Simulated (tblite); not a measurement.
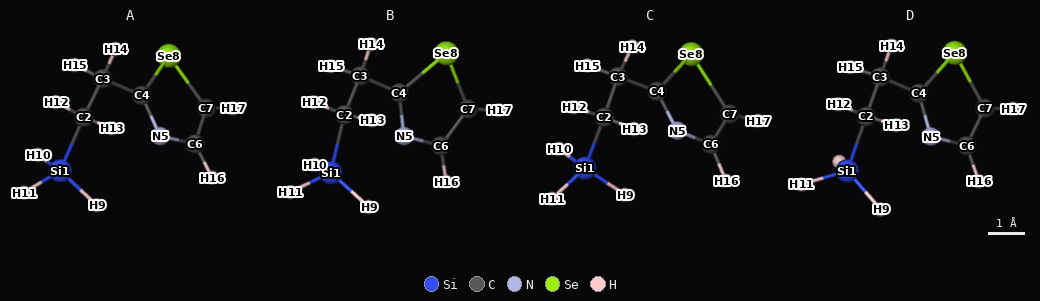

4 geometries from one relaxation of C$_{5}$H$_{9}$NSeSi, in shuffled order. Style: ball-and-stick. Shown from a free direction.

All numbers below come from GFN2-xTB geometry optimisation, gas phase in tblite. 

Q: Order the frames from highest to lowest energy.

A: C, A, D, B. They are steps 0, 46, 88, 140, at +105.1 kJ/mol, +5.73 kJ/mol, +2.95 kJ/mol relative to the last. The atom that moves furthest after the best rigid fit is H16 (0.90 Å). By element the largest moves are H 0.90 Å, Se 0.79 Å, N 0.51 Å, C 0.46 Å, Si 0.22 Å. Among the contacts that change: Si1–N5 2.963 → 2.637 Å, C7–Se8 2.045 → 1.860 Å, C4–Se8 2.046 → 1.906 Å, N5–C6 1.284 → 1.352 Å. Among the angles between lasting bonds that change: C4–N5–C6 129.3° → 115.2°, N5–C4–Se8 102.5° → 113.5°, C6–C7–Se8 103.1° → 111.0°. Among other motions, torsion angles change about C3–C4 by about 30°. The energy falls by 105.1 kJ/mol in 140 geometry steps. The run took 0.76 s on 1 thread of AMD EPYC 9B45, on a shared host.
